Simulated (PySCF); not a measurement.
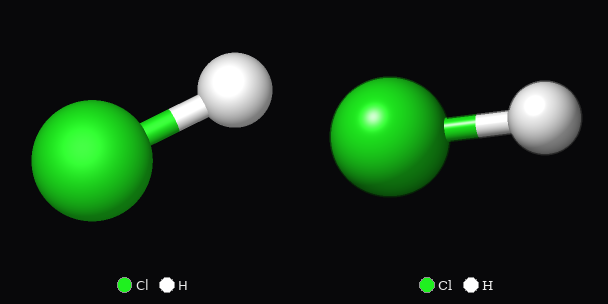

The same structure drawn twice, from different directions.

Computed geometry: PBE0-D3(BJ)/def2-SVP optimisation. No frequency run is at hand to confirm it as a minimum.

Which formula does it have?

HCl, 2 atoms: 1 hydrogen and 1 chlorine.

Which point group does it belong to?

C∞v.

The PBE0-D3(BJ)/def2-SVP geometry optimisation behind this (2 atoms in its input) took 0.82 s on one thread of Arm Neoverse V1, with a peak memory of 0.21 GiB. The host was shared with other jobs, which can slow a run.
